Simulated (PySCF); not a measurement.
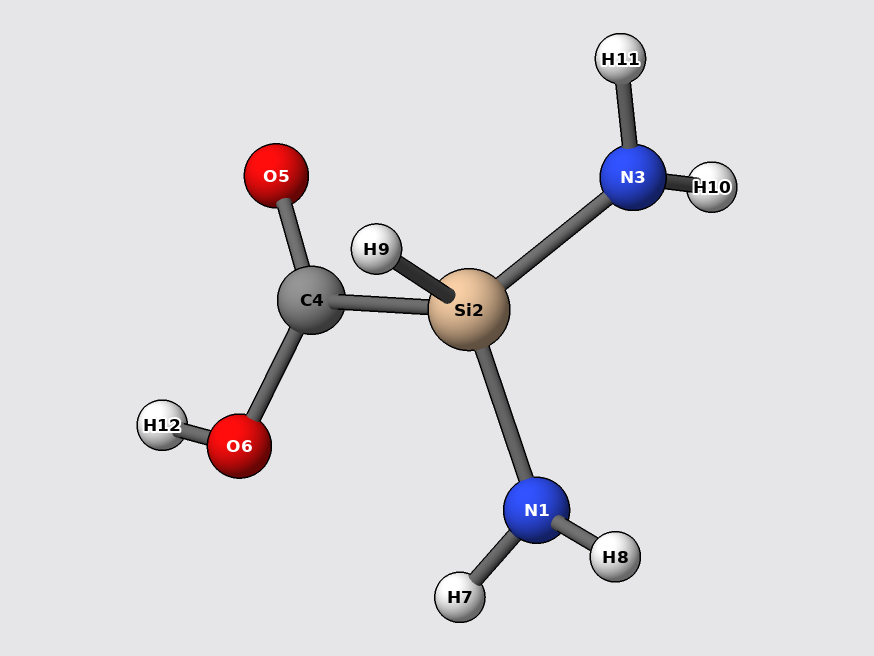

The questions are on isotropic NMR shieldings of the O atoms. The geometry was computed by an optimisation with PBE0-D3(BJ)/def2-SVP. No frequency run is at hand to confirm it as a minimum. Properties computed with GIAO WP04/pcSseg-1 NMR shielding, non-relativistic, gas phase (PySCF 2.14.0).

List the isotropic NMR shieldings of the O atoms.

```
atom  σ (ppm)
  O5   −162.3
  O6     92.1
```

Cost: the WP04/pcSseg-1 NMR shielding run behind this (12 atoms in its input) took 9.4 s on one thread of Arm Neoverse V2, with a peak memory of 0.73 GiB. The host was shared with other jobs.
